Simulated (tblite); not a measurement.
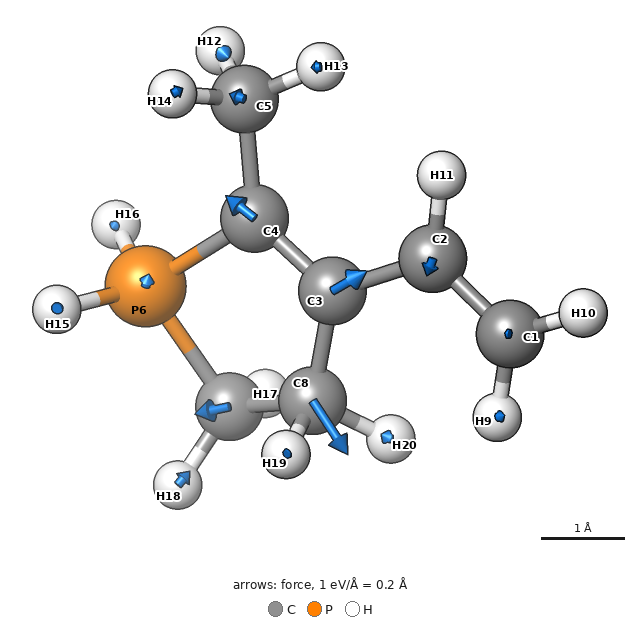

Starting geometry of C₇H₁₂P (charge +1) with the computed forces as blue arrows. The picture is a ball-and-stick view, seen at a tilt.

Level of theory: GFN2-xTB geometry optimisation, gas phase in tblite. 

What follows when this structure is relaxed?

It isn't relaxed: the largest force vector, on a C atom, is 4.04 eV/Å. The final displacements have little in common with the starting forces (cosine between the two patterns 0.21). Over 64 geometry steps the energy falls by 12.7 kcal/mol. The largest move after the best rigid fit is that of an H atom, 0.33 Å. Largest moves by element: H 0.33 Å, C 0.15 Å, P 0.08 Å. Among the contacts that change: C–C 1.477 → 1.545 Å, C–C 1.441 → 1.507 Å, C–H 1.136 → 1.091 Å, C–C 1.316 → 1.361 Å. Bond angles that change, for instance: H–P–H 113.9° → 103.9°, C–P–H 108.8° → 114.4°, C–C–H 117.8° → 123.4°.

The GFN2-xTB geometry optimisation behind this (20 atoms in its input) took 0.38 s of wall time on one thread of Arm Neoverse V2, with a peak memory of 0.18 GiB. The host was shared with other jobs, which can slow a run.
